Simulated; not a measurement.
# Si on Ru(0001): change of the work function

Aim: the work function of Ru(0001) at several coverages of Si (fcc site), and the dipole that each adsorbate carries.

Method: plane-wave DFT, PBE, built-in PAW.

## Step 1: Starting point

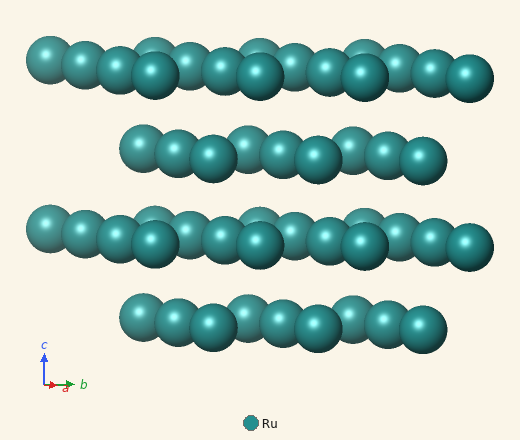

Start, viewed from the side, with the c axis up; ruthenium teal. 3×3×1 cells are drawn. Some periodic images of atoms are drawn too.

The cell holds 4 atoms: 4 Ru. Its edges and angles: a = 2.700 Å, b = 2.700 Å, c = 24.415 Å, α = 90.0°, β = 90.0°, γ = 60.0°. Vacuum lies along c.

## Step 2: The clean slab

The bare slab comes first, as the zero from which every change is counted. The two lowest layers are held at bulk places and the upper ones relax. The dipole correction removes the false field that a one-sided slab makes across the periodic vacuum, so each face gets a flat vacuum level of its own.

File input.yaml:

```yaml
crystal:
  lattice:
    - [2.7, 0.0, 0.0]
    - [1.35, 2.3382685902, 0.0]
    - [0.0, 0.0, 24.4152]
  atoms:
    - { symbol: Ru, position: [0.6666666667, 0.6666666667, 0.3686228251] }
    - { symbol: Ru, position: [0.0, 0.0, 0.4562076084] }
    - { symbol: Ru, position: [0.6666666667, 0.6666666667, 0.5437923916] }
    - { symbol: Ru, position: [0.0, 0.0, 0.6313771749] }
kpoints:
  mp_grid: { grid: [12, 12, 1] }
hamiltonian:
  xc: pbe
scf:
  occupations: { method: fermi_dirac, width: 0.1 }
  convergence: { dr2_threshold: 1.0e-08 }
efield:
  axis: 3
  dipole_correction: true
  ramp_position: 0.97
  ramp_width: 0.06
relax:
  f_tol: 0.02
  max_steps: 60
  constraints: [{ sites: [0, 1] }]
output:
  write_potential: true
  write_density: true
  volumetric_format: npy
```

The run is started by

```
$ dft run input.yaml --threads 4 --pin off --max-ram 16384MiB --backend cpu --events-out ev --progress --plain --runs-dir out
```

Numbers of over 12 decimals in the logs are rounded to 6 here.

Log:

```text
Engine: dft, aarch64-unknown-linux-gnu
Pseudopotentials: kind: paw
Pseudopotential: Ru, paw, valence charge 16, recommended cutoff 420 eV (normal), Ru.paw
Functional definition: PBE
  parameter kappa = 0.804
  parameter beta = 0.066725
  exchange = pbe_x(kappa = kappa, mu = beta*pi^2/3)
  correlation = pbe_c(beta = beta)
Crystal: 4 atoms, lattice volume = 154.141 Å³
Basis set: ecut = 420 eV, 3063 PW (Γ), exchange–correlation on 40×40×360 points (8 copies of the dense FFT grid, shifted against one another)
Bands: 39, of which v1, the nominal top of the filled ones, is band 32 counted from 1 (31 counted from 0)
Symmetry: 6 space group operations
k-points: 19 of 144 (time reversal used)
Non-local potential: Ru, projectors of the file, l = 0: 3, l = 1: 2, l = 2: 2, l = 3: 1
PAW form: soft (Blöchl's): semilocal exchange-correlation on the pseudo side does not see the compensation charge
PAW one-centre angular grid: Ru, 590 points (default); XC on 64 Gauss nodes
Initial density: superposition of atomic densities (neutral atoms: chi_scale 0, normalization atom), corrected by the library's trained network
Initial wavefunctions: pseudopotential atomic-orbital guess
Functional: x = pbe(κ = 0.804, μ = 0.219515), c = pbe(β = 0.066725)
SCF iter   1: F=—  HF=-23512.726011 eV  |F-HF|=—  |Δ(HF+E_count)|=         —  Δρ=8.02e-3  dr2=4.20e-1  ethr=1.77e-3  p=0.000 e·Å  D=2.55e-14 V/Å  ΔV_dip=-0.00 eV  dr2_dipole=4.18e-8  V_vac-E_F(+/−)=4.75/4.75 eV  ⟨swp⟩=7.4  Hψ=3258  notcnv=0
efield: sawtooth ramp at fractional position 0.9700 (set: `efield.ramp_position`, or a place that a band, a saddle search or an elastic batch's reference lends), width 0.0600; the density the first Hamiltonian is built on has a dipole p = 0.000 e·Å; the dipole correction subtracts the counter field D = 2.55e-14 V/Å, which shifts the + side's vacuum level by -0.00 eV against the − side's; the planar-averaged density in the ramp window peaks in size at 5.1e-6 e/Å³
preconditioner: auto → LDOS  [metal: Δε(μ)=0.040 eV  Ē_g=4.722 eV  σ=0.100 eV  W_gap=0.10  n_scr=18 (ndim 8)  ℏωp=16.9 eV  f_vac=0.584  D(μ)=4.50/eV (n_scr^D=16)  β→1.0]
SCF iter   2: F=—  HF=-23512.720745 eV  |F-HF|=—  |Δ(HF+E_count)|=   5.27e-3  Δρ=3.31e-3  dr2=3.80e-2  ethr=6.57e-4  p=-0.000 e·Å  D=-1.91e-5 V/Å  ΔV_dip=0.00 eV  dr2_dipole=4.73e-7  V_vac-E_F(+/−)=5.00/5.00 eV  ⟨swp⟩=1.5  Hψ=919  notcnv=0
SCF iter   3: F=—  HF=-23512.717886 eV  |F-HF|=—  |Δ(HF+E_count)|=   2.86e-3  Δρ=6.79e-4  dr2=8.55e-4  ethr=5.94e-5  p=-0.000 e·Å  D=-7.45e-6 V/Å  ΔV_dip=0.00 eV  dr2_dipole=3.12e-7  V_vac-E_F(+/−)=5.05/5.05 eV  ⟨swp⟩=2.0  Hψ=932  notcnv=0
SCF iter   4: F=—  HF=-23512.717814 eV  |F-HF|=—  |Δ(HF+E_count)|=   7.16e-5  Δρ=1.58e-4  dr2=1.09e-4  ethr=1.34e-6  p=-0.000 e·Å  D=-6.72e-6 V/Å  ΔV_dip=0.00 eV  dr2_dipole=3.71e-8  V_vac-E_F(+/−)=5.07/5.07 eV  ⟨swp⟩=2.1  Hψ=1171  notcnv=0
SCF iter   5: F=—  HF=-23512.717807 eV  |F-HF|=—  |Δ(HF+E_count)|=   7.22e-6  Δρ=5.25e-5  dr2=8.28e-6  ethr=1.71e-7  p=0.000 e·Å  D=1.09e-6 V/Å  ΔV_dip=-0.00 eV  dr2_dipole=6.52e-10  V_vac-E_F(+/−)=5.08/5.08 eV  ⟨swp⟩=2.2  Hψ=1114  notcnv=0
SCF iter   6: F=—  HF=-23512.717808 eV  |F-HF|=—  |Δ(HF+E_count)|=   7.84e-7  Δρ=2.85e-5  dr2=1.76e-6  ethr=1.29e-8  p=-0.000 e·Å  D=-2.98e-6 V/Å  ΔV_dip=0.00 eV  dr2_dipole=1.16e-11  V_vac-E_F(+/−)=5.09/5.09 eV  ⟨swp⟩=3.0  Hψ=1433  notcnv=0
SCF iter   7: F=—  HF=-23512.717807 eV  |F-HF|=—  |Δ(HF+E_count)|=   1.27e-7  Δρ=8.99e-6  dr2=2.28e-7  ethr=2.75e-9  p=0.000 e·Å  D=5.84e-8 V/Å  ΔV_dip=-0.00 eV  dr2_dipole=4.45e-11  V_vac-E_F(+/−)=5.09/5.09 eV  ⟨swp⟩=2.5  Hψ=1217  notcnv=0
SCF iter   8: F=—  HF=-23512.717808 eV  |F-HF|=—  |Δ(HF+E_count)|=   1.93e-7  Δρ=3.54e-6  dr2=2.81e-8  ethr=3.56e-10  p=-0.000 e·Å  D=-1.02e-7 V/Å  ΔV_dip=0.00 eV  dr2_dipole=1.70e-14  V_vac-E_F(+/−)=5.09/5.09 eV  ⟨swp⟩=2.8  Hψ=1346  notcnv=0
SCF iter   9: F=-23512.717808 eV  HF=-23512.717808 eV  |F-HF|=1.65e-9  |Δ(HF+E_count)|=   2.22e-8  Δρ=1.12e-6  dr2=1.93e-9  ethr=1.56e-11  p=-0.000 e·Å  D=-1.49e-7 V/Å  ΔV_dip=0.00 eV  dr2_dipole=2.06e-13  V_vac-E_F(+/−)=5.09/5.09 eV  ⟨swp⟩=10.6  Hψ=5507  notcnv=0
SCF 1 converged in 9 iterations: F = -23512.717808 eV  dr2 = 1.93e-9
  greatest PAW one-centre occupation: 0.998 electrons in one spin orbital (limit 2), on the Ru atom at site 3 (counted from 0), in its partial waves of l = 0
relax step   1: F+E_penalty+E_count = -23512.71780769 eV  Δ(F+E_penalty+E_count) = +0.000e0 eV  max|allowed force component| = 5.365e-1 eV/Å  Δτ_max = 0.0000 Å  (9 SCF iters, accepted)
Initial density: handed on by an earlier stage of this run
Initial wavefunctions: those handed on with the density
iter 1 solved again at ethr=2.79e-4 eV; its pass at ethr=3.10e-3 eV (dr2=1.79e-1 eV) is discarded
SCF iter   1: F=—  HF=-23512.732681 eV  |F-HF|=—  |Δ(HF+E_count)|=         —  Δρ=4.18e-3  dr2=1.61e-1  ethr=2.79e-4  p=-0.000 e·Å  D=-3.92e-8 V/Å  ΔV_dip=0.00 eV  dr2_dipole=5.05e-2  V_vac-E_F(+/−)=5.08/5.08 eV  ⟨swp⟩=1.4  Hψ=2246  notcnv=0
efield: sawtooth ramp at fractional position 0.9700 (set: `efield.ramp_position`, or a place that a band, a saddle search or an elastic batch's reference lends), width 0.0600; the density the first Hamiltonian is built on has a dipole p = -0.000 e·Å; the dipole correction subtracts the counter field D = -3.92e-8 V/Å, which shifts the + side's vacuum level by +0.00 eV against the − side's; the planar-averaged density in the ramp window peaks in size at 1.2e-6 e/Å³
preconditioner: auto → LDOS  [metal: Δε(μ)=0.011 eV  Ē_g=4.777 eV  σ=0.100 eV  W_gap=0.03  n_scr=18 (ndim 8)  ℏωp=16.9 eV  f_vac=0.589  D(μ)=4.80/eV (n_scr^D=18)  β→1.0]
SCF iter   2: F=—  HF=-23512.729634 eV  |F-HF|=—  |Δ(HF+E_count)|=   3.05e-3  Δρ=1.47e-3  dr2=8.73e-3  ethr=2.51e-4  p=0.001 e·Å  D=1.54e-3 V/Å  ΔV_dip=-0.04 eV  dr2_dipole=1.08e-3  V_vac-E_F(+/−)=5.04/5.07 eV  ⟨swp⟩=1.8  Hψ=865  notcnv=0
SCF iter   3: F=—  HF=-23512.729688 eV  |F-HF|=—  |Δ(HF+E_count)|=   5.40e-5  Δρ=1.46e-3  dr2=8.06e-3  ethr=1.36e-5  p=0.002 e·Å  D=1.78e-3 V/Å  ΔV_dip=-0.04 eV  dr2_dipole=1.74e-4  V_vac-E_F(+/−)=5.04/5.08 eV  ⟨swp⟩=2.9  Hψ=1565  notcnv=0
SCF iter   4: F=—  HF=-23512.727755 eV  |F-HF|=—  |Δ(HF+E_count)|=   1.93e-3  Δρ=1.69e-4  dr2=7.46e-5  ethr=1.26e-5  p=0.001 e·Å  D=1.75e-3 V/Å  ΔV_dip=-0.04 eV  dr2_dipole=2.30e-6  V_vac-E_F(+/−)=5.03/5.07 eV  ⟨swp⟩=2.4  Hψ=1137  notcnv=0
SCF iter   5: F=—  HF=-23512.727757 eV  |F-HF|=—  |Δ(HF+E_count)|=   2.03e-6  Δρ=6.38e-5  dr2=1.06e-5  ethr=1.17e-7  p=0.001 e·Å  D=1.73e-3 V/Å  ΔV_dip=-0.04 eV  dr2_dipole=2.00e-7  V_vac-E_F(+/−)=5.03/5.07 eV  ⟨swp⟩=3.2  Hψ=1576  notcnv=0
SCF iter   6: F=—  HF=-23512.727763 eV  |F-HF|=—  |Δ(HF+E_count)|=   5.90e-6  Δρ=2.64e-5  dr2=1.28e-6  ethr=1.66e-8  p=0.001 e·Å  D=1.75e-3 V/Å  ΔV_dip=-0.04 eV  dr2_dipole=6.23e-9  V_vac-E_F(+/−)=5.03/5.07 eV  ⟨swp⟩=2.3  Hψ=1096  notcnv=0
SCF iter   7: F=—  HF=-23512.727764 eV  |F-HF|=—  |Δ(HF+E_count)|=   6.93e-7  Δρ=6.73e-6  dr2=1.28e-7  ethr=2.01e-9  p=0.002 e·Å  D=1.77e-3 V/Å  ΔV_dip=-0.04 eV  dr2_dipole=1.80e-8  V_vac-E_F(+/−)=5.03/5.07 eV  ⟨swp⟩=3.2  Hψ=1481  notcnv=0
SCF iter   8: F=—  HF=-23512.727764 eV  |F-HF|=—  |Δ(HF+E_count)|=   1.54e-7  Δρ=2.57e-6  dr2=1.73e-8  ethr=2.01e-10  p=0.002 e·Å  D=1.76e-3 V/Å  ΔV_dip=-0.04 eV  dr2_dipole=5.74e-11  V_vac-E_F(+/−)=5.03/5.07 eV  ⟨swp⟩=2.6  Hψ=1265  notcnv=0
SCF iter   9: F=-23512.727764 eV  HF=-23512.727764 eV  |F-HF|=1.10e-8  |Δ(HF+E_count)|=   8.54e-8  Δρ=8.42e-7  dr2=1.45e-9  ethr=1.56e-11  p=0.002 e·Å  D=1.77e-3 V/Å  ΔV_dip=-0.04 eV  dr2_dipole=8.76e-11  V_vac-E_F(+/−)=5.03/5.07 eV  ⟨swp⟩=10.9  Hψ=5451  notcnv=0
SCF 2 converged in 9 iterations: F = -23512.727764 eV  dr2 = 1.45e-9
relax step   2: F+E_penalty+E_count = -23512.72776402 eV  Δ(F+E_penalty+E_count) = -9.956e-3 eV  max|allowed force component| = 2.640e-1 eV/Å  Δτ_max = 0.0631 Å  (9 SCF iters, accepted)
SCF iter   1: F=—  HF=-23512.732127 eV  |F-HF|=—  |Δ(HF+E_count)|=         —  Δρ=2.15e-3  dr2=4.13e-2  ethr=5.39e-4  p=0.002 e·Å  D=1.77e-3 V/Å  ΔV_dip=-0.04 eV  dr2_dipole=1.13e-2  V_vac-E_F(+/−)=5.03/5.08 eV  ⟨swp⟩=2.5  Hψ=1222  notcnv=0
efield: sawtooth ramp at fractional position 0.9700 (set: `efield.ramp_position`, or a place that a band, a saddle search or an elastic batch's reference lends), width 0.0600; the density the first Hamiltonian is built on has a dipole p = 0.002 e·Å; the dipole correction subtracts the counter field D = 1.77e-3 V/Å, which shifts the + side's vacuum level by -0.04 eV against the − side's; the planar-averaged density in the ramp window peaks in size at 1.5e-6 e/Å³
preconditioner: auto → LDOS  [metal: Δε(μ)=0.014 eV  Ē_g=4.748 eV  σ=0.100 eV  W_gap=0.03  n_scr=18 (ndim 8)  ℏωp=16.9 eV  f_vac=0.586  D(μ)=4.73/eV (n_scr^D=18)  β→1.0]
SCF iter   2: F=—  HF=-23512.731430 eV  |F-HF|=—  |Δ(HF+E_count)|=   6.97e-4  Δρ=7.28e-4  dr2=2.45e-3  ethr=6.45e-5  p=0.001 e·Å  D=1.56e-3 V/Å  ΔV_dip=-0.04 eV  dr2_dipole=5.81e-4  V_vac-E_F(+/−)=5.04/5.08 eV  ⟨swp⟩=1.3  Hψ=911  notcnv=0
SCF iter   3: F=—  HF=-23512.731343 eV  |F-HF|=—  |Δ(HF+E_count)|=   8.72e-5  Δρ=6.75e-4  dr2=1.60e-3  ethr=3.83e-6  p=0.001 e·Å  D=1.09e-3 V/Å  ΔV_dip=-0.03 eV  dr2_dipole=1.21e-4  V_vac-E_F(+/−)=5.05/5.07 eV  ⟨swp⟩=3.1  Hψ=1548  notcnv=0
SCF iter   4: F=—  HF=-23512.731020 eV  |F-HF|=—  |Δ(HF+E_count)|=   3.23e-4  Δρ=9.48e-5  dr2=2.67e-5  ethr=2.50e-6  p=0.001 e·Å  D=1.20e-3 V/Å  ΔV_dip=-0.03 eV  dr2_dipole=7.96e-8  V_vac-E_F(+/−)=5.05/5.07 eV  ⟨swp⟩=2.0  Hψ=1076  notcnv=0
SCF iter   5: F=—  HF=-23512.731020 eV  |F-HF|=—  |Δ(HF+E_count)|=   6.03e-7  Δρ=2.91e-5  dr2=1.95e-6  ethr=4.17e-8  p=0.001 e·Å  D=1.21e-3 V/Å  ΔV_dip=-0.03 eV  dr2_dipole=2.55e-7  V_vac-E_F(+/−)=5.04/5.07 eV  ⟨swp⟩=3.1  Hψ=1467  notcnv=0
SCF iter   6: F=—  HF=-23512.731025 eV  |F-HF|=—  |Δ(HF+E_count)|=   4.88e-6  Δρ=1.06e-5  dr2=2.20e-7  ethr=3.05e-9  p=0.001 e·Å  D=1.21e-3 V/Å  ΔV_dip=-0.03 eV  dr2_dipole=2.08e-9  V_vac-E_F(+/−)=5.05/5.07 eV  ⟨swp⟩=2.2  Hψ=1072  notcnv=0
SCF iter   7: F=—  HF=-23512.731026 eV  |F-HF|=—  |Δ(HF+E_count)|=   3.04e-7  Δρ=3.59e-6  dr2=4.54e-8  ethr=3.44e-10  p=0.001 e·Å  D=1.20e-3 V/Å  ΔV_dip=-0.03 eV  dr2_dipole=5.43e-9  V_vac-E_F(+/−)=5.05/5.07 eV  ⟨swp⟩=2.9  Hψ=1360  notcnv=0
SCF iter   8: F=-23512.731026 eV  HF=-23512.731026 eV  |F-HF|=2.10e-8  |Δ(HF+E_count)|=   4.07e-8  Δρ=1.12e-6  dr2=4.97e-9  ethr=1.56e-11  p=0.001 e·Å  D=1.20e-3 V/Å  ΔV_dip=-0.03 eV  dr2_dipole=1.47e-10  V_vac-E_F(+/−)=5.05/5.08 eV  ⟨swp⟩=10.9  Hψ=5658  notcnv=0
SCF 3 converged in 8 iterations: F = -23512.731026 eV  dr2 = 4.97e-9
relax step   3: F+E_penalty+E_count = -23512.73102571 eV  Δ(F+E_penalty+E_count) = -3.262e-3 eV  max|allowed force component| = 1.726e-2 eV/Å  Δτ_max = 0.0292 Å  (8 SCF iters, accepted)
NSCF: frozen V_eff on 19 k-points
the band table was solved once a step of the walk had ended and its energy, with any forces and stress, was formed, with the checks that follow a solve (3207 applications of the Hamiltonian). They found nothing against the state; the energy, forces and stress were not computed again (output.eigenvalues in the input reference)
WARN: The input density's exchange-correlation potential varies sharply where the density is thin. Do not read a vacuum level from v_tot or v_xc, or from such a field of the output density. On a cell that repeats whose density bears no net charge and no dipole along the vacuum's axis use v_es (v_loc + v_h of the components); under efield.dipole_correction with no amplitude use v_es + v_field, which holds any external [...]
SCF converged after 8 iterations
Free energy (F): -23512.731026 eV
Harris-Foulkes:  -23512.731026 eV  (|F-HF|=2.10e-8)
Internal energy: -23512.573717 eV  (E = F + TS)
E sigma→0 (E₀):  -23512.652371 eV
Entropy (-TS):   -0.157309 eV (-39.327 meV/atom)
Fermi energy:    5.070094 eV
Dipole field:    D = 0.001218 V/Å  (p = 0.001038 e·Å, saw-weighted, corrected)
Work function:   Φ+ = 5.0457 eV   Φ− = 5.0754 eV
Levels:          The Fermi level and band energies are counted from a zero that moves with the ramp; work functions are not
--- Per-component energies (eV) ---
  E_band       = -1382.396250
  E_kinetic    = 2053.424202
  E_local      = -108450.119539  (includes V_loc(G=0)·N_el)
  E_nonlocal   = 1374.134429
  E_hartree    = 52740.331170
  E_xc         = -759.224491
  E_vxc        = -952.769082  (∫ρ·V_xc dr)
  E_paw        = -13843.557206  (= ΣΔE_a)
  E_vpaw       = -887.740778  (= ΣTr[D̂ρ^β])
  E_aug_tail   = -0.000773  (compensation charges beyond the density's cutoff)
  E_efield     = 0.000001  (sawtooth field / dipole correction)
  E_vefield    = 0.000284  (∫n·V_field dr)
  E_ewald      = 43372.438490
  E_smearing   = -0.157309  (= −TS)
  E_closure    = -0.000000  (closes the sum)
  Σ components = -23512.731026   (vs F -23512.731026, Δ=0.00e0)
--- Forces (eV/Å), atoms counted from 1 ---
  atom   1  Ru     0.00000000    -0.00000000     0.47191100
  atom   2  Ru    -0.00000000     0.00000000    -0.45864794
  atom   3  Ru    -0.00000000    -0.00000000    -0.01725956
  atom   4  Ru    -0.00000000    -0.00000000     0.00398370
  max |Σ_I F_I| component: 1.28e-5 eV/Å
--- Band table (eV; the first three rows and the last of 19) ---
  k-point 0: bands = [... 28 lower, 3.1032, 3.1032, 3.3035, 4.2564, 4.2564, 5.1708, 5.2356, 5.2356, ... 3 higher]
  k-point 1: bands = [... 28 lower, 3.1352, 3.2707, 3.3655, 4.0857, 4.2001, 4.6895, 4.9614, 5.1771, ... 3 higher]
  k-point 2: bands = [... 28 lower, 3.2004, 3.4733, 3.6256, 3.7607, 4.0789, 4.3168, 4.8058, 5.0858, ... 3 higher]
  k-point 18: bands = [... 28 lower, 3.0217, 3.8651, 4.4540, 5.7029, 5.7380, 5.7613, 6.1990, 6.2368, ... 3 higher]
--- Relaxed structure (3 steps of the walk, 3 accepted, 0 SCFs on fresh bases) ---
  F+E_penalty+E_count = -23512.73102571 eV   max|allowed force component| = 1.726e-2 eV/Å
  atoms:
    - { symbol: Ru, position: [0.666667, 0.666667, 0.3686228251] }
    - { symbol: Ru, position: [0.0, 0.0, 0.456208] }
    - { symbol: Ru, position: [0.666667, 0.666667, 0.544587] }
    - { symbol: Ru, position: [-1.39364845673726e-18, 0, 0.629989] }
```

Wall time 9.1 s (4 threads of Arm Neoverse V1, shared host); peak memory 0.46 GiB.

Relaxation path:

```
step  energy less that of the first step (eV)  largest force component (eV/Å)
   1                                   0.0000                          0.5365
   2                                  -0.0100                          0.2640
   3                                  -0.0132                          0.0173
```

The run keeps the 6 symmetry operations that it works with, so distortions that break them were not tested.

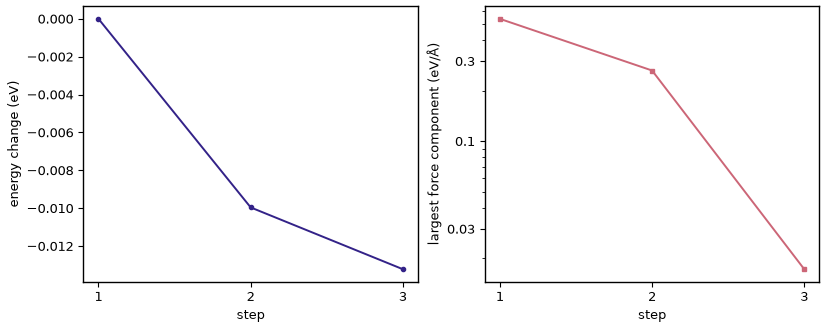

Energy and largest force along the relaxation.

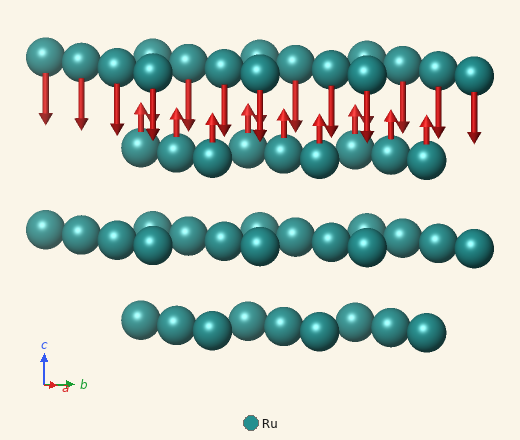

Displacements in the relaxation, exaggerated; the longest in the cell stands for 0.03 Å. 3×3×1 cells are drawn. Some periodic images of atoms are drawn too.

The atoms that moved most (Å):

```
atom     dx     dy      dz  length
 Ru4  0.000  0.000  -0.034   0.034
 Ru3  0.000  0.000   0.019   0.019
```

The relaxed structure:

```xyz
4
Lattice="2.7000 0.0000 0.0000 1.3500 2.3383 0.0000 0.0000 0.0000 24.4152" Properties=species:S:1:pos:R:3
Ru    2.7000    1.5588    9.0000
Ru    0.0000    0.0000   11.1384
Ru    2.7000    1.5588   13.2962
Ru    0.0000    0.0000   15.3813
```

This step gave:

| Property | Result |
| --- | --- |
| energy at zero smearing | -23512.6524 eV |
| work function, upper face | 5.046 eV |
| work function, lower face | 5.075 eV |
| dipole along the normal | 0.001038 e·Å |
| step between the vacuum levels | -0.02975 eV |

Running mean over 2.138 Å of the planar mean; the ramp of the sawtooth is left out. Electron's electrostatic potential energy less the Fermi level against z:

```
z (Å)  electron's electrostatic potential energy less the Fermi level (eV)
    3                                                                 5.08
    4                                                                 5.07
    5                                                                 5.07
    6                                                                 4.98
    7                                                                 3.94
    8                                                                -6.27
    9                                                                -14.2
   10                                                                -14.6
   11                                                                -14.8
   12                                                                -14.6
   13                                                                -14.9
   14                                                                -15.4
   15                                                                -14.8
   16                                                                -11.4
   17                                                                 1.85
   18                                                                 4.81
   19                                                                 5.03
   20                                                                 5.04
   21                                                                 5.05
```

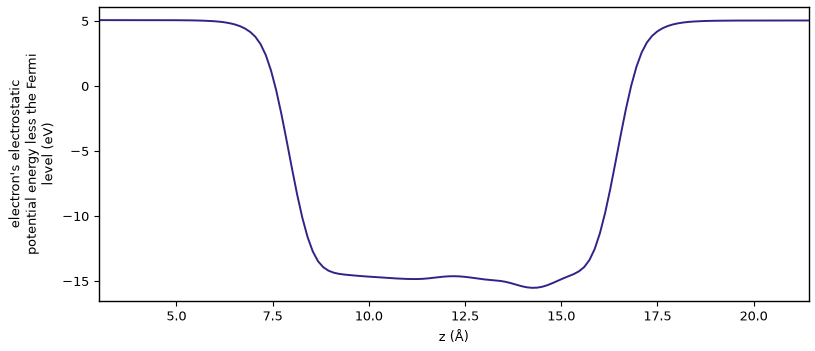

Electron's electrostatic potential energy less the Fermi level, plotted against z.

The relaxation took 3 steps and lowered the energy by 0.013 eV; the largest force on the free atoms ends at 0.017 eV/Å.

The work function of the upper face is 5.05 eV.

(Part 1 of 4 ends here.)

[Logs are printed without paths, hosts, clocks, repeated set-up lines and the standing remarks that a program may print on its own settings, such as how far it seeks lower states.]

[Hosts, paths, dates, database ids (printed as entryN), source tags and the programs' standing remarks are cut or masked in the printed files.]

[Maps of the electrostatic potential energy from the program leave out the sawtooth potential of an applied field or a dipole correction, so their vacuum need not be flat; planar profiles and work functions include it.]
